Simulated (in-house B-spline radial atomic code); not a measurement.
The Np⁸⁸⁺ ion; electrons: [He] 2s2 5g1 (open shells shared over both j by 2j + 1). Theory: Dirac-Hartree-Fock, average of configuration, Fermi nucleus, basis-set limit (computed with an in-house B-spline radial code).

```
Z = 93
electrons = 5.0
configuration = [He] 2s2 5g1
hamiltonian = dirac
method = hf
spin_polarised = False
nucleus = fermi
rms_radius = 5.743554869145866
mass_number = 237
atomic_mass = 237.04817164
speed_of_light = 137.035999084
```

Wanted: the large and small radial components of the 5g7/2 spinor.

The spinor has κ = 4: the large component has l = 4 and 0 radial nodes, the small one has l = 3. The small component carries 0.43 % of the norm; ⟨r⟩ = 0.304 bohr and the eigenvalue is −4348 eV.

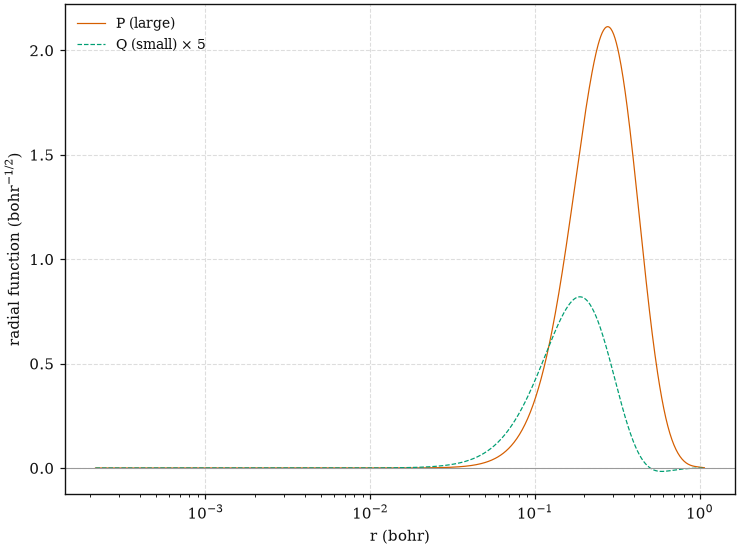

Timing: the calculation behind this took 0.17 s on one thread (processor not recorded).
